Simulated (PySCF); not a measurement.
# NMR shielding calculation of C3H7FGe

System: C3H7FGe.
Method: GIAO PBE0/pcSseg-1 NMR shielding, non-relativistic, gas phase (PySCF 2.14.0).

The geometry comes from this level: GFN2-xTB, normal-mode sample at 1000 K. It belongs to a series of runs on one base structure; here: normal-mode sample 5 at 1000 K. Figures and captions count atoms from 1; the log counts them from 0 in places.

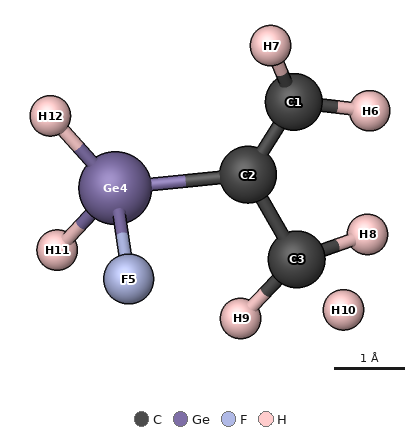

The structure (ball-and-stick view, seen at a tilt; atoms are numbered from 1 in the order of the input). Sticks mark near contacts.

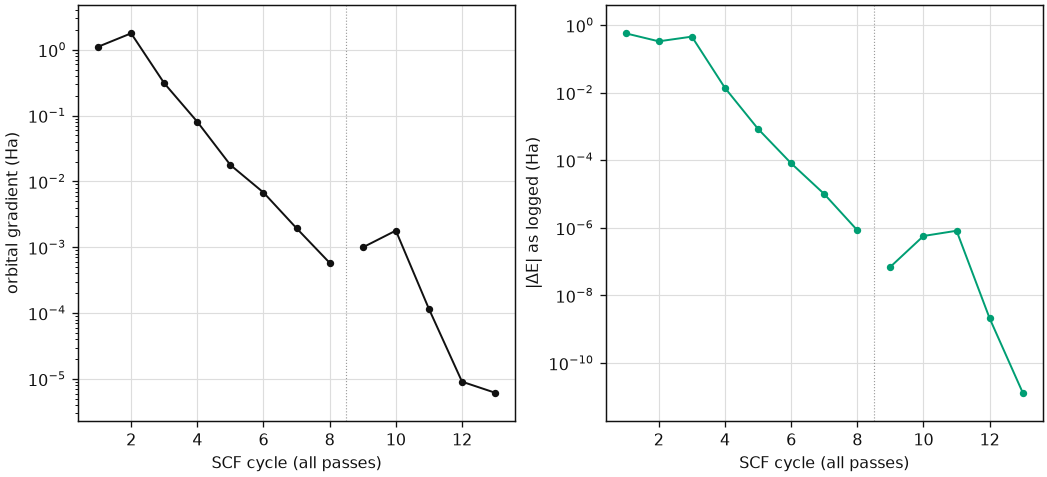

Convergence of the self-consistent field: orbital gradient and size of the energy change against the SCF cycle. The dotted line marks the change from a coarse to the final integration grid. The first 8 cycles use a coarse grid, the final grid takes over at cycle 9, and the field converges after 13 cycles in all.

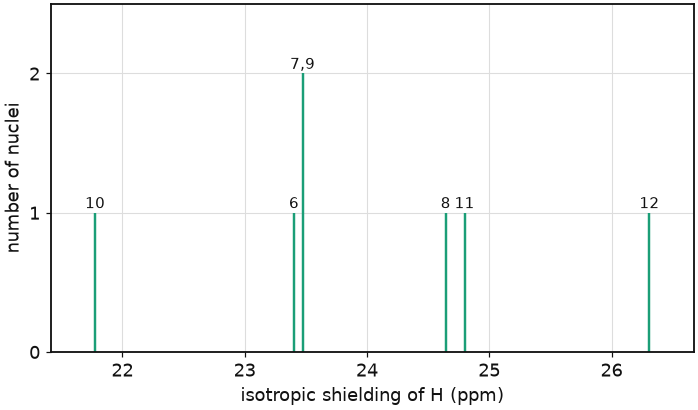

Isotropic shieldings of the hydrogen nuclei in this fixed geometry, labelled by atom number; shielding grows to the right, so chemical shift grows to the left. The least shielded is H10 (21.8 ppm), the most shielded H12 (26.3 ppm).

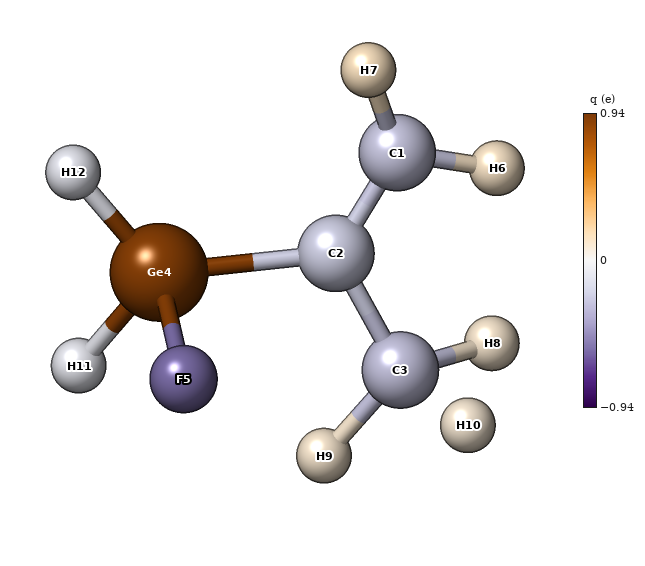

IAO charges, as the colour of each atom (ball-and-stick view, seen at a tilt; atoms are numbered from 1 in the order of the input). By element: C −0.26 to −0.22, Ge +0.90, F −0.57 and H −0.09 to +0.15 e.

These pictures come from the run below.

### The input
```
{"job": {"kind": "nmr", "xc": "PBE0", "basis": "pcSseg-1"}, "charge": 0, "multiplicity": 1}
C     -0.444238     1.483943    -0.453710
C     -0.138587     0.288424    -0.089862
C     -1.144980    -0.790237    -0.098437
Ge     1.592531    -0.308461     0.467645
F      1.668747    -1.381925    -1.085894
H     -1.624247     1.546413    -0.409114
H      0.276873     2.283829    -0.951564
H     -2.264208    -0.301040     0.288481
H     -0.771300    -1.859667     0.618630
H     -1.495583    -1.223719    -1.484112
H      1.854986    -1.465592     1.536708
H      2.783117     0.545687     0.521832
```

The first line tells a small driver script what to run in PySCF; the rest is the geometry in Å.

Run as:
```bash
OMP_NUM_THREADS=1 python <driver script> task.json out
```

### What the program printed
```
coarse grid: 45560 points
cycle   1  E = -2294.3528141228  dE = -5.708e-01  |g| = 1.110e+00  |ddm| = 3.054e+00
cycle   2  E = -2294.0218334210  dE =  3.310e-01  |g| = 1.777e+00  |ddm| = 1.804e+00
cycle   3  E = -2294.4778298524  dE = -4.560e-01  |g| = 3.105e-01  |ddm| = 1.363e+00
cycle   4  E = -2294.4916868694  dE = -1.386e-02  |g| = 8.054e-02  |ddm| = 2.279e-01
cycle   5  E = -2294.4925368256  dE = -8.500e-04  |g| = 1.778e-02  |ddm| = 6.755e-02
cycle   6  E = -2294.4926183337  dE = -8.151e-05  |g| = 6.790e-03  |ddm| = 2.152e-02
cycle   7  E = -2294.4926283766  dE = -1.004e-05  |g| = 1.945e-03  |ddm| = 5.870e-03
cycle   8  E = -2294.4926292257  dE = -8.491e-07  |g| = 5.799e-04  |ddm| = 1.905e-03
final grid: 95872 points
cycle   9  E = -2294.4926460208  dE =  7.021e-08  |g| = 9.963e-04  |ddm| = 1.645e-03
cycle  10  E = -2294.4926454465  dE =  5.743e-07  |g| = 1.792e-03  |ddm| = 2.354e-03
cycle  11  E = -2294.4926462668  dE = -8.202e-07  |g| = 1.158e-04  |ddm| = 1.504e-03
cycle  12  E = -2294.4926462688  dE = -2.091e-09  |g| = 9.090e-06  |ddm| = 8.016e-05
cycle  13  E = -2294.4926462689  dE = -1.319e-11  |g| = 6.177e-06  |ddm| = 1.529e-05
converged SCF energy = -2294.4926462689

GIAO shielding tensors (ppm)
atom      isotropic    diamagn.    paramagn.     s11        s22        s33       span
  0 C       45.929     254.869    -208.940    -67.943     78.554    127.178    195.121
  1 C       38.637     267.511    -228.874    -65.422     24.399    156.932    222.354
  2 C       97.052     245.862    -148.810     81.378     85.636    124.143     42.764
  3 Ge    1299.058    2753.768   -1454.711   1174.415   1296.367   1426.391    251.976
  4 F      388.355     476.191     -87.837    366.891    372.918    425.255     58.364
  5 H       23.403      28.629      -5.226     20.553     22.020     27.636      7.083
  6 H       23.472      27.562      -4.090     20.759     21.910     27.746      6.987
  7 H       24.644      26.142      -1.499     23.128     23.468     27.336      4.207
  8 H       23.475      24.802      -1.326     19.509     23.459     27.458      7.949
  9 H       21.777      22.379      -0.602     19.502     19.875     25.952      6.450
 10 H       24.798      26.295      -1.496     19.560     20.684     34.151     14.591
 11 H       26.310      28.379      -2.069     20.414     20.784     37.731     17.317
```

### Key numbers

| quantity | value |
| --- | --- |
| outcome | converged |
| total energy | −2294.492646 hartree |
| HOMO | −7.41 eV |
| LUMO | −1.60 eV |
| dipole moment | 3.19 D |
| isotropic shielding, C | 38.6 to 97.1 ppm |
| isotropic shielding, Ge | 1299.1 ppm |
| isotropic shielding, F | 388.4 ppm |
| isotropic shielding, H | 21.8 to 26.3 ppm |
| hardware | 1 CPU thread, shared host |
| wall time | 15 s |
| peak memory | 0.67 GiB |

### Remarks

Spin–orbit coupling is left out, which matters for the heavy atoms.

Hardware: one thread of Arm Neoverse V1. The machine was shared with other jobs.
